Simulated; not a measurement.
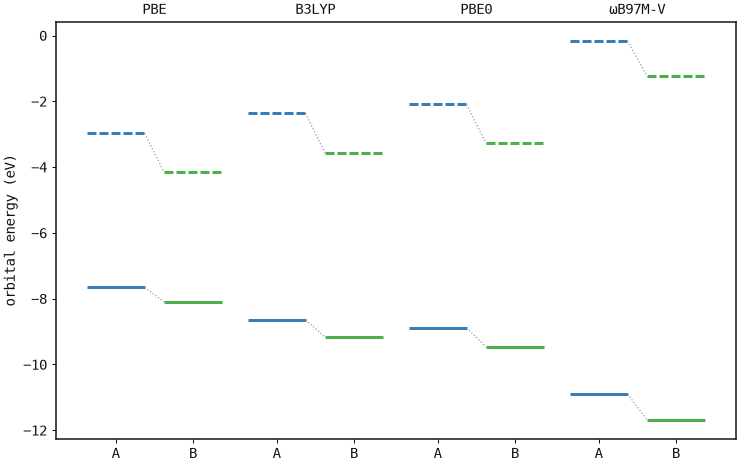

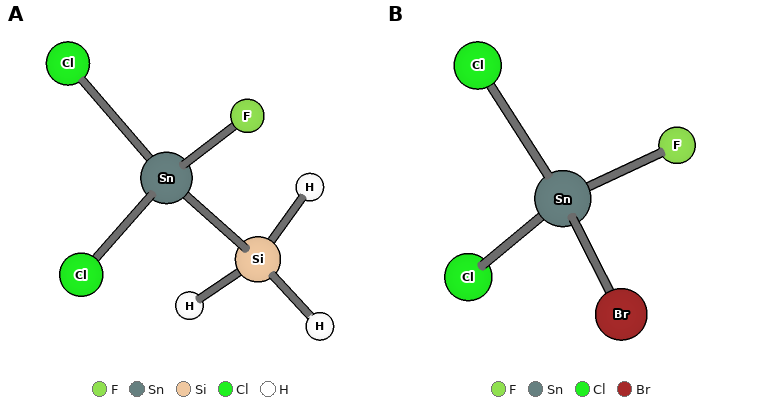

One change: A, SnSiH₃Cl₂F (SMILES [F][Sn]([SiH3])([Cl])[Cl]), becomes B, SnBrCl₂F (SMILES [F][Sn]([Cl])([Cl])[Br]). SiH₃ on Sn is replaced by Br. HOMO (solid) and LUMO (dashed) computed in def2-TZVPP at PBE0-D4/def2-TZVP geometries, both minima by their frequencies, gas phase.

> What does the change do to HOMO and LUMO?

PBE: the HOMO falls by 0.44 eV, the LUMO falls by 1.17 eV, and the separation goes from 4.68 to 3.95 eV. B3LYP: the HOMO falls by 0.52 eV, the LUMO falls by 1.21 eV, and the separation goes from 6.28 to 5.59 eV. PBE0: the HOMO falls by 0.57 eV, the LUMO falls by 1.18 eV, and the separation goes from 6.79 to 6.18 eV. ωB97M-V: the HOMO falls by 0.78 eV, the LUMO falls by 1.06 eV, and the separation goes from 10.73 to 10.45 eV.

> Do the functionals agree on the effect?

They agree on the direction for both levels; the HOMO shift lies between −0.78 and −0.44 eV and the LUMO shift between −1.21 and −1.06 eV, while the separations themselves differ by up to 6.5 eV between functionals.

Caveats: core potentials past krypton; spin-orbit coupling is left out, and with Sn it can shift these values.
